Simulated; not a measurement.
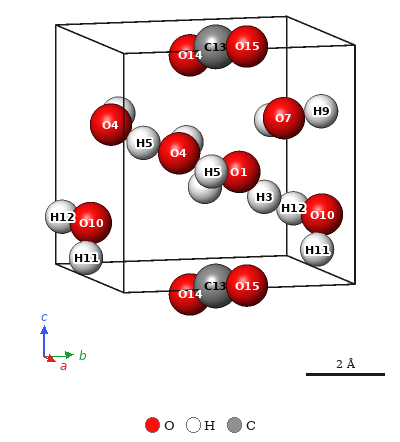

*The structure as given in the input (spheres-only view of the cell of the calculation, seen slightly off an axis; atoms are numbered from 1 in the order of the input).*

# CH8O6: molecular dynamics (part 1 of 3)

System: CH8O6 (disordered cell, 15 atoms in the cell).
Method: DFT PBE-D3(BJ), scalar-relativistic, plane waves, PAW, no spin polarisation.

One setting was made poor on purpose. It belongs to a series of runs on one base structure; here: dynamics from the last frame of the run before. Figures and captions count atoms from 1; the log counts them from 0 in places.

Input file
```yaml
accuracy: low
crystal:
  lattice:
    - [6.229962, 0.0, 0.0]
    - [0.0, 6.229962, 0.0]
    - [0.0, 0.0, 6.229962]
  atoms:
    - { symbol: O, position: [0.40176223, 0.67573382, 0.40952163] }
    - { symbol: H, position: [0.39995897, 0.52732509, 0.35200191] }
    - { symbol: H, position: [0.38728872, 0.78771609, 0.29956717] }
    - { symbol: O, position: [0.0363843, 1.22805325, 0.57932666] }
    - { symbol: H, position: [0.09653767, 1.350968, 0.50591945] }
    - { symbol: H, position: [-0.09046307, 1.29740368, 0.60795116] }
    - { symbol: O, position: [0.74086748, 0.769184, 0.67180135] }
    - { symbol: H, position: [0.59198183, 0.75666563, 0.6465571] }
    - { symbol: H, position: [0.77660106, 0.91931514, 0.69961826] }
    - { symbol: O, position: [0.25895454, 0.0751821, 0.20006553] }
    - { symbol: H, position: [0.29822117, 0.04273836, 0.05966053] }
    - { symbol: H, position: [0.14234143, -0.01470428, 0.21532885] }
    - { symbol: C, position: [-0.03846705, 0.40872402, 1.00896549] }
    - { symbol: O, position: [-0.22076466, 0.35064529, 0.95386596] }
    - { symbol: O, position: [0.12659451, 0.49484418, 1.02745758] }
basis:
  ecutwfc: 420.0
kpoints:
  mp_grid: { grid: [1, 1, 1] }
hamiltonian:
  xc: pbe
  dispersion: d3bj
scf:
  occupations: { method: fermi_dirac, width: 0.05 }
  lower_state_search: "off"
  max_iter: 95
md:
  timestep: 0.5
  n_steps: 200
  ensemble: nvt_langevin
  temperature: 1000.0
  initial_velocities: maxwell_boltzmann
  seed: 900664
  friction: 1.0
```

Run on 1 thread of Intel Xeon @ 2.60GHz (Ice Lake), 24 GiB of memory available, shared host.

Command:
```bash
dft run input.yaml --threads 1 --pin off --max-ram 3072MiB --backend cpu --events-out ev --progress --plain --runs-dir out
```

The program's output
```
Warning: md: disabling space-group detection — thermal motion breaks the input geometry's symmetry, so no spatial operation reduces the k-mesh or symmetrises the density; time reversal is kept, so that k and −k are solved as one point where they differ and the mesh holds both, and exact exchange and, on two spinor components, a DFT+U term hold to it where the run has them: on two components no moment then forms, and a state that bears one, which a typed moment (crystal.atoms[].spin; refused beside efield: under a hybrid functional) reaches, can lie lower, under hf by electronvolts; crystal.symmetry.detect: false (a key that needs symmetry detection or time reversal refuses this as the deck is read) with time_reversal: false beside it drops time reversal too
Engine: dft, x86_64-unknown-linux-gnu
Pseudopotentials: kind: paw
Pseudopotential: O, paw, valence charge 6, recommended cutoff 420 eV (normal), O.paw
Pseudopotential: H, paw, valence charge 1, recommended cutoff 420 eV (normal), H.paw
Pseudopotential: C, paw, valence charge 4, recommended cutoff 420 eV (normal), C.paw
Functional definition: PBE
  parameter kappa = 0.804
  parameter beta = 0.06672455060314922
  exchange = pbe_x(kappa = kappa, mu = beta*pi^2/3)
  correlation = pbe_c(beta = beta)
Crystal: 15 atoms, lattice volume = 241.800 Å³
Basis set: ecut = 420 eV, 4729 PW (Γ), exchange–correlation on 90×90×90 points (8 copies of the dense FFT grid, shifted against one another)
Bands: 39, of which v1, the nominal top of the filled ones, is band 24 counted from 1 (23 counted from 0)
Symmetry: 1 space group operations
k-points: 1
Non-local potential: O, projectors of the file, l = 0: 2, l = 1: 2, l = 2: 1
Non-local potential: H, projectors of the file, l = 0: 2, l = 1: 1
Non-local potential: C, projectors of the file, l = 0: 2, l = 1: 2, l = 2: 1
PAW form: soft (Blöchl's): semilocal exchange-correlation on the pseudo side does not see the compensation charge
PAW one-centre angular grid: O, 110 points (default); XC on 64 Gauss nodes
PAW one-centre angular grid: H, 110 points (default); XC on 64 Gauss nodes
PAW one-centre angular grid: C, 110 points (default); XC on 64 Gauss nodes
Initial density: superposition of atomic densities (neutral atoms: chi_scale 0, normalization atom), corrected by the library's trained network
Initial wavefunctions: pseudopotential atomic-orbital guess
Functional: x = pbe(κ = 0.804, μ = 0.2195149727645171), c = pbe(β = 0.06672455060314922)
SCF iter   1: F=—  HF=-3781.955399 eV  |F-HF|=—  |Δ(HF+E_count)|=         —  Δρ=4.02e-3  dr2=5.97e-2  ethr=1.77e-3  ⟨swp⟩=7.0  Hψ=188  notcnv=0  defer=5
preconditioner: auto → Resta (q_TF=auto, 2.084 Å⁻¹)  ε∞=2.1  [insulator: Δε(μ)=4.113 eV  Ē_g=15.717 eV  σ=0.050 eV  W_gap=1.00  n_scr=32 (ndim 8)  ℏωp=16.2 eV  f_vac=0.410  D(μ)=0.00/eV (n_scr^D=0)  ε∞_Penn≈2.1]
SCF iter   2: F=—  HF=-3781.931597 eV  |F-HF|=—  |Δ(HF+E_count)|=   2.38e-2  Δρ=2.43e-3  dr2=1.40e-2  ethr=1.24e-4  ⟨swp⟩=2.0  Hψ=69  notcnv=0  defer=6
SCF iter   3: F=—  HF=-3781.928401 eV  |F-HF|=—  |Δ(HF+E_count)|=   3.20e-3  Δρ=1.53e-3  dr2=7.05e-3  ethr=2.93e-5  ⟨swp⟩=2.0  Hψ=65  notcnv=0  defer=6
SCF iter   4: F=—  HF=-3781.926308 eV  |F-HF|=—  |Δ(HF+E_count)|=   2.09e-3  Δρ=6.38e-4  dr2=1.15e-3  ethr=1.47e-5  ⟨swp⟩=2.0  Hψ=64  notcnv=0  defer=6
SCF iter   5: F=—  HF=-3781.926063 eV  |F-HF|=—  |Δ(HF+E_count)|=   2.44e-4  Δρ=2.52e-4  dr2=1.64e-4  ethr=2.40e-6  ⟨swp⟩=2.0  Hψ=57  notcnv=0  defer=6
SCF iter   6: F=—  HF=-3781.926038 eV  |F-HF|=—  |Δ(HF+E_count)|=   2.58e-5  Δρ=8.35e-5  dr2=1.68e-5  ethr=3.42e-7  ⟨swp⟩=2.0  Hψ=71  notcnv=0  defer=6
SCF iter   7: F=—  HF=-3781.926031 eV  |F-HF|=—  |Δ(HF+E_count)|=   7.05e-6  Δρ=4.36e-5  dr2=3.43e-6  ethr=3.51e-8  ⟨swp⟩=2.0  Hψ=57  notcnv=0  defer=6
SCF iter   8: F=—  HF=-3781.926027 eV  |F-HF|=—  |Δ(HF+E_count)|=   3.60e-6  Δρ=7.32e-6  dr2=1.29e-7  ethr=7.14e-9  ⟨swp⟩=2.0  Hψ=57  notcnv=0  defer=6
SCF iter   9: F=—  HF=-3781.926027 eV  |F-HF|=—  |Δ(HF+E_count)|=   8.46e-8  Δρ=2.85e-6  dr2=1.52e-8  ethr=2.68e-10  ⟨swp⟩=2.0  Hψ=49  notcnv=0  defer=6
SCF iter  10: F=-3781.926027 eV  HF=-3781.926027 eV  |F-HF|=4.23e-9  |Δ(HF+E_count)|=   1.46e-9  Δρ=1.79e-6  dr2=5.89e-9  ethr=3.13e-11  ⟨swp⟩=5.0  Hψ=126  notcnv=0
SCF 1 converged in 10 iterations: F = -3781.926027 eV  dr2 = 5.89e-9
  greatest PAW one-centre occupation: 0.885 electrons in one spin orbital (limit 2), on the O atom at site 14 (counted from 0), in its partial waves of l = 0
md step     0: t =     0.00 fs  T =   933.3 K  F+E_penalty+E_count = -3781.92602704 eV  E_kin = 1.809640 eV  (10 SCF iters)
Initial density: handed on by an earlier stage of this run
Initial wavefunctions: those handed on with the density
iter 1 solved again at ethr=3.58e-5 eV; its pass at ethr=3.10e-3 eV (dr2=1.72e-2 eV) is discarded
SCF iter   1: F=—  HF=-3781.924357 eV  |F-HF|=—  |Δ(HF+E_count)|=         —  Δρ=3.91e-3  dr2=1.73e-2  ethr=3.58e-5  ⟨swp⟩=3.0  Hψ=199  notcnv=0
preconditioner: auto → Resta (q_TF=auto, 2.084 Å⁻¹)  ε∞=2.1  [insulator: Δε(μ)=3.729 eV  Ē_g=15.608 eV  σ=0.050 eV  W_gap=1.00  n_scr=32 (ndim 8)  ℏωp=16.2 eV  f_vac=0.410  D(μ)=0.00/eV (n_scr^D=0)  ε∞_Penn≈2.1]
SCF iter   2: F=—  HF=-3781.921283 eV  |F-HF|=—  |Δ(HF+E_count)|=   3.07e-3  Δρ=1.66e-3  dr2=2.25e-3  ethr=3.58e-5  ⟨swp⟩=2.0  Hψ=74  notcnv=0
SCF iter   3: F=—  HF=-3781.921263 eV  |F-HF|=—  |Δ(HF+E_count)|=   1.97e-5  Δρ=7.41e-4  dr2=4.48e-4  ethr=4.69e-6  ⟨swp⟩=2.0  Hψ=55  notcnv=0
SCF iter   4: F=—  HF=-3781.921359 eV  |F-HF|=—  |Δ(HF+E_count)|=   9.57e-5  Δρ=1.38e-4  dr2=4.17e-5  ethr=9.32e-7  ⟨swp⟩=2.0  Hψ=53  notcnv=0
SCF iter   5: F=—  HF=-3781.921359 eV  |F-HF|=—  |Δ(HF+E_count)|=   1.03e-7  Δρ=1.39e-4  dr2=4.58e-5  ethr=8.68e-8  ⟨swp⟩=2.0  Hψ=58  notcnv=0
SCF iter   6: F=—  HF=-3781.921351 eV  |F-HF|=—  |Δ(HF+E_count)|=   7.73e-6  Δρ=1.77e-5  dr2=8.24e-7  ethr=8.68e-8  ⟨swp⟩=2.0  Hψ=52  notcnv=0
SCF iter   7: F=—  HF=-3781.921361 eV  |F-HF|=—  |Δ(HF+E_count)|=   9.66e-6  Δρ=1.93e-5  dr2=7.80e-7  ethr=1.72e-9  ⟨swp⟩=2.0  Hψ=63  notcnv=0
SCF iter   8: F=-3781.921360 eV  HF=-3781.921360 eV  |F-HF|=2.01e-9  |Δ(HF+E_count)|=   1.79e-7  Δρ=2.28e-6  dr2=9.01e-9  ethr=3.13e-11  ⟨swp⟩=4.0  Hψ=167  notcnv=0
SCF 2 converged in 8 iterations: F = -3781.921360 eV  dr2 = 9.01e-9
md step     1: t =     0.50 fs  T =  1142.5 K  F+E_penalty+E_count = -3781.92136036 eV  E_kin = 2.215147 eV  (8 SCF iters)
[... from here on the SCF iterations and repeated set-up lines of each step are left out, up to the last step ...]
md step     2: t =     1.00 fs  T =   839.7 K  F+E_penalty+E_count = -3781.92853182 eV  E_kin = 1.628090 eV  (9 SCF iters, 3 dispersion substeps)
md step     3: t =     1.50 fs  T =   923.8 K  F+E_penalty+E_count = -3781.96149848 eV  E_kin = 1.791086 eV  (9 SCF iters, 3 dispersion substeps)
md step     4: t =     2.00 fs  T =   692.3 K  F+E_penalty+E_count = -3781.96265469 eV  E_kin = 1.342278 eV  (8 SCF iters, 3 dispersion substeps)
md step     5: t =     2.50 fs  T =   639.1 K  F+E_penalty+E_count = -3781.98035453 eV  E_kin = 1.239241 eV  (9 SCF iters, 3 dispersion substeps)
md step     6: t =     3.00 fs  T =   887.4 K  F+E_penalty+E_count = -3782.05228479 eV  E_kin = 1.720597 eV  (9 SCF iters, 3 dispersion substeps)
md step     7: t =     3.50 fs  T =   779.8 K  F+E_penalty+E_count = -3782.08298500 eV  E_kin = 1.511975 eV  (9 SCF iters, 3 dispersion substeps)
md step     8: t =     4.00 fs  T =   866.0 K  F+E_penalty+E_count = -3782.11365474 eV  E_kin = 1.679102 eV  (9 SCF iters, 3 dispersion substeps)
md step     9: t =     4.50 fs  T =   732.8 K  F+E_penalty+E_count = -3782.18775242 eV  E_kin = 1.420857 eV  (9 SCF iters, 3 dispersion substeps)
md step    10: t =     5.00 fs  T =  1161.1 K  F+E_penalty+E_count = -3782.24339480 eV  E_kin = 2.251198 eV  (8 SCF iters, 3 dispersion substeps)
md step    11: t =     5.50 fs  T =  1324.6 K  F+E_penalty+E_count = -3782.22879960 eV  E_kin = 2.568268 eV  (9 SCF iters, 3 dispersion substeps)
md step    12: t =     6.00 fs  T =  1159.3 K  F+E_penalty+E_count = -3782.17531399 eV  E_kin = 2.247813 eV  (9 SCF iters, 3 dispersion substeps)
md step    13: t =     6.50 fs  T =  1030.5 K  F+E_penalty+E_count = -3782.15431482 eV  E_kin = 1.998025 eV  (9 SCF iters, 3 dispersion substeps)
md step    14: t =     7.00 fs  T =   899.7 K  F+E_penalty+E_count = -3782.07508808 eV  E_kin = 1.744370 eV  (9 SCF iters, 3 dispersion substeps)
md step    15: t =     7.50 fs  T =   918.1 K  F+E_penalty+E_count = -3782.08313896 eV  E_kin = 1.780159 eV  (9 SCF iters, 3 dispersion substeps)
md step    16: t =     8.00 fs  T =   945.8 K  F+E_penalty+E_count = -3782.17704694 eV  E_kin = 1.833780 eV  (9 SCF iters, 3 dispersion substeps)
md step    17: t =     8.50 fs  T =   844.5 K  F+E_penalty+E_count = -3782.22830634 eV  E_kin = 1.637495 eV  (9 SCF iters, 3 dispersion substeps)
md step    18: t =     9.00 fs  T =  1142.1 K  F+E_penalty+E_count = -3782.28744486 eV  E_kin = 2.214363 eV  (9 SCF iters, 3 dispersion substeps)
md step    19: t =     9.50 fs  T =  1527.3 K  F+E_penalty+E_count = -3782.26242869 eV  E_kin = 2.961235 eV  (8 SCF iters, 3 dispersion substeps)
md step    20: t =    10.00 fs  T =  1406.7 K  F+E_penalty+E_count = -3782.12230913 eV  E_kin = 2.727414 eV  (9 SCF iters, 3 dispersion substeps)
md step    21: t =    10.50 fs  T =  1354.1 K  F+E_penalty+E_count = -3781.96849563 eV  E_kin = 2.625487 eV  (8 SCF iters, 3 dispersion substeps)
md step    22: t =    11.00 fs  T =  1204.8 K  F+E_penalty+E_count = -3781.96903394 eV  E_kin = 2.335975 eV  (9 SCF iters, 3 dispersion substeps)
md step    23: t =    11.50 fs  T =  1293.6 K  F+E_penalty+E_count = -3782.07201966 eV  E_kin = 2.508139 eV  (9 SCF iters, 3 dispersion substeps)
md step    24: t =    12.00 fs  T =  1267.7 K  F+E_penalty+E_count = -3782.16915242 eV  E_kin = 2.457967 eV  (9 SCF iters, 3 dispersion substeps)
md step    25: t =    12.50 fs  T =  1497.7 K  F+E_penalty+E_count = -3782.16413317 eV  E_kin = 2.903955 eV  (9 SCF iters, 3 dispersion substeps)
md step    26: t =    13.00 fs  T =  1112.1 K  F+E_penalty+E_count = -3782.00150160 eV  E_kin = 2.156171 eV  (9 SCF iters, 3 dispersion substeps)
md step    27: t =    13.50 fs  T =   964.1 K  F+E_penalty+E_count = -3781.83434042 eV  E_kin = 1.869340 eV  (9 SCF iters, 3 dispersion substeps)
md step    28: t =    14.00 fs  T =   760.6 K  F+E_penalty+E_count = -3781.74906014 eV  E_kin = 1.474811 eV  (8 SCF iters, 3 dispersion substeps)
md step    29: t =    14.50 fs  T =   914.2 K  F+E_penalty+E_count = -3781.68035260 eV  E_kin = 1.772517 eV  (8 SCF iters, 3 dispersion substeps)
md step    30: t =    15.00 fs  T =  1002.0 K  F+E_penalty+E_count = -3781.63872615 eV  E_kin = 1.942699 eV  (9 SCF iters, 3 dispersion substeps)
md step    31: t =    15.50 fs  T =   944.7 K  F+E_penalty+E_count = -3781.64683574 eV  E_kin = 1.831696 eV  (8 SCF iters, 3 dispersion substeps)
md step    32: t =    16.00 fs  T =  1129.8 K  F+E_penalty+E_count = -3781.63224648 eV  E_kin = 2.190631 eV  (8 SCF iters, 3 dispersion substeps)
md step    33: t =    16.50 fs  T =  1239.2 K  F+E_penalty+E_count = -3781.56376463 eV  E_kin = 2.402776 eV  (8 SCF iters, 3 dispersion substeps)
md step    34: t =    17.00 fs  T =   941.2 K  F+E_penalty+E_count = -3781.39230699 eV  E_kin = 1.824981 eV  (8 SCF iters, 3 dispersion substeps)
md step    35: t =    17.50 fs  T =   957.2 K  F+E_penalty+E_count = -3781.13716575 eV  E_kin = 1.855848 eV  (9 SCF iters, 3 dispersion substeps)
md step    36: t =    18.00 fs  T =   731.1 K  F+E_penalty+E_count = -3781.03134206 eV  E_kin = 1.417485 eV  (8 SCF iters, 3 dispersion substeps)
md step    37: t =    18.50 fs  T =   937.5 K  F+E_penalty+E_count = -3781.13468068 eV  E_kin = 1.817705 eV  (9 SCF iters, 3 dispersion substeps)
md step    38: t =    19.00 fs  T =  1413.3 K  F+E_penalty+E_count = -3781.27286608 eV  E_kin = 2.740156 eV  (9 SCF iters, 3 dispersion substeps)
md step    39: t =    19.50 fs  T =  1254.0 K  F+E_penalty+E_count = -3781.36408837 eV  E_kin = 2.431456 eV  (8 SCF iters, 3 dispersion substeps)
md step    40: t =    20.00 fs  T =  1165.6 K  F+E_penalty+E_count = -3781.49298920 eV  E_kin = 2.259981 eV  (9 SCF iters, 3 dispersion substeps)
md step    41: t =    20.50 fs  T =  1463.0 K  F+E_penalty+E_count = -3781.58550463 eV  E_kin = 2.836562 eV  (8 SCF iters, 3 dispersion substeps)
md step    42: t =    21.00 fs  T =   992.1 K  F+E_penalty+E_count = -3781.55514529 eV  E_kin = 1.923574 eV  (8 SCF iters, 3 dispersion substeps)
md step    43: t =    21.50 fs  T =   854.8 K  F+E_penalty+E_count = -3781.60494849 eV  E_kin = 1.657328 eV  (8 SCF iters, 3 dispersion substeps)
md step    44: t =    22.00 fs  T =   983.3 K  F+E_penalty+E_count = -3781.72072959 eV  E_kin = 1.906541 eV  (9 SCF iters, 3 dispersion substeps)
md step    45: t =    22.50 fs  T =  1264.3 K  F+E_penalty+E_count = -3781.79641832 eV  E_kin = 2.451381 eV  (9 SCF iters, 3 dispersion substeps)
md step    46: t =    23.00 fs  T =  1135.4 K  F+E_penalty+E_count = -3781.83218021 eV  E_kin = 2.201403 eV  (8 SCF iters, 3 dispersion substeps)
md step    47: t =    23.50 fs  T =   760.2 K  F+E_penalty+E_count = -3781.83588071 eV  E_kin = 1.474019 eV  (8 SCF iters, 3 dispersion substeps)
md step    48: t =    24.00 fs  T =  1262.3 K  F+E_penalty+E_count = -3781.80761615 eV  E_kin = 2.447445 eV  (9 SCF iters, 3 dispersion substeps)
md step    49: t =    24.50 fs  T =  1083.1 K  F+E_penalty+E_count = -3781.73394124 eV  E_kin = 2.100058 eV  (8 SCF iters, 3 dispersion substeps)
md step    50: t =    25.00 fs  T =   704.1 K  F+E_penalty+E_count = -3781.65125857 eV  E_kin = 1.365264 eV  (8 SCF iters, 3 dispersion substeps)
md step    51: t =    25.50 fs  T =   825.5 K  F+E_penalty+E_count = -3781.60424689 eV  E_kin = 1.600629 eV  (8 SCF iters, 3 dispersion substeps)
md step    52: t =    26.00 fs  T =   760.6 K  F+E_penalty+E_count = -3781.60555836 eV  E_kin = 1.474793 eV  (8 SCF iters, 3 dispersion substeps)
md step    53: t =    26.50 fs  T =   866.5 K  F+E_penalty+E_count = -3781.66948057 eV  E_kin = 1.680063 eV  (9 SCF iters, 3 dispersion substeps)
md step    54: t =    27.00 fs  T =  1132.9 K  F+E_penalty+E_count = -3781.84383079 eV  E_kin = 2.196538 eV  (8 SCF iters, 3 dispersion substeps)
md step    55: t =    27.50 fs  T =  1251.8 K  F+E_penalty+E_count = -3781.97761191 eV  E_kin = 2.427066 eV  (9 SCF iters, 3 dispersion substeps)
md step    56: t =    28.00 fs  T =   984.9 K  F+E_penalty+E_count = -3781.98988253 eV  E_kin = 1.909710 eV  (8 SCF iters, 3 dispersion substeps)
md step    57: t =    28.50 fs  T =  1037.2 K  F+E_penalty+E_count = -3782.00510255 eV  E_kin = 2.011010 eV  (9 SCF iters, 3 dispersion substeps)
md step    58: t =    29.00 fs  T =   984.7 K  F+E_penalty+E_count = -3782.01752010 eV  E_kin = 1.909265 eV  (9 SCF iters, 3 dispersion substeps)
md step    59: t =    29.50 fs  T =   844.1 K  F+E_penalty+E_count = -3782.02284846 eV  E_kin = 1.636535 eV  (9 SCF iters, 3 dispersion substeps)
md step    60: t =    30.00 fs  T =  1181.9 K  F+E_penalty+E_count = -3782.04143719 eV  E_kin = 2.291550 eV  (8 SCF iters, 3 dispersion substeps)
md step    61: t =    30.50 fs  T =   978.4 K  F+E_penalty+E_count = -3782.07056406 eV  E_kin = 1.897067 eV  (9 SCF iters, 3 dispersion substeps)
md step    62: t =    31.00 fs  T =   812.3 K  F+E_penalty+E_count = -3782.07870146 eV  E_kin = 1.574993 eV  (10 SCF iters, 3 dispersion substeps)
md step    63: t =    31.50 fs  T =   804.2 K  F+E_penalty+E_count = -3782.01751617 eV  E_kin = 1.559275 eV  (9 SCF iters, 3 dispersion substeps)
md step    64: t =    32.00 fs  T =   737.7 K  F+E_penalty+E_count = -3782.02666106 eV  E_kin = 1.430351 eV  (9 SCF iters, 3 dispersion substeps)
md step    65: t =    32.50 fs  T =   985.8 K  F+E_penalty+E_count = -3782.08764958 eV  E_kin = 1.911335 eV  (9 SCF iters, 3 dispersion substeps)
md step    66: t =    33.00 fs  T =  1013.5 K  F+E_penalty+E_count = -3782.07644354 eV  E_kin = 1.965116 eV  (9 SCF iters, 3 dispersion substeps)
md step    67: t =    33.50 fs  T =   769.4 K  F+E_penalty+E_count = -3782.02296403 eV  E_kin = 1.491873 eV  (8 SCF iters, 3 dispersion substeps)
md step    68: t =    34.00 fs  T =  1059.4 K  F+E_penalty+E_count = -3782.04972288 eV  E_kin = 2.053989 eV  (8 SCF iters, 3 dispersion substeps)
md step    69: t =    34.50 fs  T =  1401.2 K  F+E_penalty+E_count = -3782.06979636 eV  E_kin = 2.716752 eV  (8 SCF iters, 3 dispersion substeps)
md step    70: t =    35.00 fs  T =  1382.7 K  F+E_penalty+E_count = -3781.96349531 eV  E_kin = 2.680859 eV  (9 SCF iters, 3 dispersion substeps)
SCF 200 converged in 9 iterations: F = -3781.864875 eV  dr2 = 2.60e-9
md step   199: t =    99.50 fs  T =   841.8 K  F+E_penalty+E_count = -3781.86487452 eV  E_kin = 1.632149 eV  (9 SCF iters, 3 dispersion substeps)
iter 1 solved again at ethr=1.91e-5 eV; its pass at ethr=3.10e-3 eV (dr2=9.18e-3 eV) is discarded
SCF iter   1: F=—  HF=-3781.891646 eV  |F-HF|=—  |Δ(HF+E_count)|=         —  Δρ=2.92e-3  dr2=8.54e-3  ethr=1.91e-5  ⟨swp⟩=3.0  Hψ=211  notcnv=0
preconditioner: auto → Resta (q_TF=auto, 2.084 Å⁻¹)  ε∞=2.1  [insulator: Δε(μ)=3.635 eV  Ē_g=14.912 eV  σ=0.050 eV  W_gap=1.00  n_scr=32 (ndim 8)  ℏωp=15.8 eV  f_vac=0.408  D(μ)=0.00/eV (n_scr^D=0)  ε∞_Penn≈2.1]
SCF iter   2: F=—  HF=-3781.890548 eV  |F-HF|=—  |Δ(HF+E_count)|=   1.10e-3  Δρ=1.31e-3  dr2=1.36e-3  ethr=1.78e-5  ⟨swp⟩=2.0  Hψ=59  notcnv=0
SCF iter   3: F=—  HF=-3781.890582 eV  |F-HF|=—  |Δ(HF+E_count)|=   3.39e-5  Δρ=5.94e-4  dr2=3.05e-4  ethr=2.83e-6  ⟨swp⟩=2.0  Hψ=54  notcnv=0
SCF iter   4: F=—  HF=-3781.890630 eV  |F-HF|=—  |Δ(HF+E_count)|=   4.85e-5  Δρ=7.88e-5  dr2=1.65e-5  ethr=6.35e-7  ⟨swp⟩=2.0  Hψ=58  notcnv=0
SCF iter   5: F=—  HF=-3781.890690 eV  |F-HF|=—  |Δ(HF+E_count)|=   5.96e-5  Δρ=8.57e-5  dr2=1.67e-5  ethr=3.45e-8  ⟨swp⟩=2.0  Hψ=63  notcnv=0
SCF iter   6: F=—  HF=-3781.890691 eV  |F-HF|=—  |Δ(HF+E_count)|=   1.02e-6  Δρ=3.01e-5  dr2=2.10e-6  ethr=3.45e-8  ⟨swp⟩=2.0  Hψ=57  notcnv=0
SCF iter   7: F=—  HF=-3781.890688 eV  |F-HF|=—  |Δ(HF+E_count)|=   2.48e-6  Δρ=8.74e-6  dr2=1.63e-7  ethr=4.38e-9  ⟨swp⟩=2.0  Hψ=55  notcnv=0
SCF iter   8: F=-3781.890688 eV  HF=-3781.890688 eV  |F-HF|=5.53e-9  |Δ(HF+E_count)|=   2.52e-8  Δρ=2.04e-6  dr2=9.86e-9  ethr=3.13e-11  ⟨swp⟩=4.0  Hψ=147  notcnv=0
SCF 201 converged in 8 iterations: F = -3781.890688 eV  dr2 = 9.86e-9
md step   200: t =   100.00 fs  T =   828.4 K  F+E_penalty+E_count = -3781.89068830 eV  E_kin = 1.606132 eV  (8 SCF iters, 3 dispersion substeps)
```

The PBE-D3(BJ) dynamics run behind this (15 atoms in its input) took 3.3 min (wall time) on one thread of Intel Xeon at 2.6 GHz (Ice Lake). The machine was shared with other jobs. The program was a development build.
